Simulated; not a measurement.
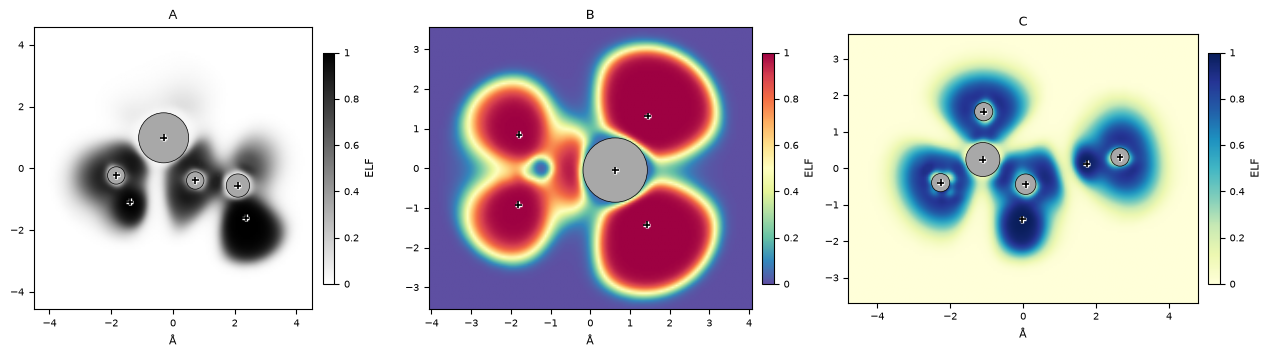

The electron localisation function of 3 systems, each on a plane through atoms (crosses mark nuclei in the plane; grey discs cover the cores).

All numbers below come from RKS PBE0-D4/def2-TZVPP.

System 1: BF₂HO···HF, the molecular plane. The product side of a reaction path; geometry: PBE0-D4/def2-TZVP.

```xyz
7

B     0.1572   -0.9325    0.6179
F    -0.6140    1.6039   -2.0508
F    -0.1946   -1.8656   -0.2329
F     0.5557   -1.2682    1.8310
H    -0.3830    1.1036   -1.2992
O     0.1031    0.3657    0.2291
H     0.3756    0.9929    0.9048
```

System 2: CH₅Al···AsH₃, the plane of atoms H3, Al1 and H4. The reactant side of a reaction path; geometry: PBE0-D4/def2-TZVP.

```xyz
11

Al   -0.7062   -0.6913   -0.2679
C     0.9904   -1.4388    0.3685
H    -1.0380   -0.6719   -1.8262
H    -1.8761   -0.3868    0.7678
H     0.5919    1.1566   -0.4421
As   -0.0678    2.5404   -0.3455
H     1.8115   -1.3030   -0.3403
H     1.2946   -1.0230    1.3329
H     0.8708   -2.5196    0.5137
H    -0.4700    2.3145    1.1026
H    -1.4009    2.0229   -0.8634
```

System 3: CH₇AlO₄, the plane of atoms O2, Al1 and O6. The product side of a reaction path; geometry: PBE0-D4/def2-TZVP.

```tsv
atom	x (Å)	y (Å)	z (Å)
Al	-0.3256	-0.5978	0.3994
O	1.4089	-1.4812	0.6321
O	-0.9684	-1.8848	-0.5415
O	-1.1323	-0.3177	1.8760
H	1.9840	-0.8961	0.1156
O	0.5018	0.6881	-0.3897
C	0.0812	1.8899	-0.9534
H	1.3200	-2.3138	0.1483
H	-1.8365	-2.2383	-0.3596
H	-0.9417	0.4399	2.4243
H	-0.5943	2.4480	-0.2906
H	0.9457	2.5322	-1.1554
H	-0.4425	1.7314	-1.9052
```

Match each panel to its system.

Answer. Panel A is system 3, CH₇AlO₄: the plane holds Al, O, H and C. C–O (1.39 Å): the ELF peaks at about 0.85 between the atoms (a shared but strongly polarised pair). Panel B is system 2, CH₅Al···AsH₃: the plane holds Al and H. Panel C is system 1, BF₂HO···HF: the plane holds B, F, H and O. O6···H5 (1.77 Å): the ELF dips to about 0.15 between them (by its geometry a hydrogen bond between the two molecules, with no shared pair).

Run times: 3 timed runs behind this (PBE0-D4/def2-TZVPP; inputs of 7 to 13 atoms) took 1.1 to 2.7 s of wall time each, on 4 to 8 threads of Arm Neoverse V2. Launch command of the longest: `dft run in.yaml --threads 4 --pin off --events-out ev --progress --plain --max-ram 9574MiB`. The hosts were shared, and the program was a development build.
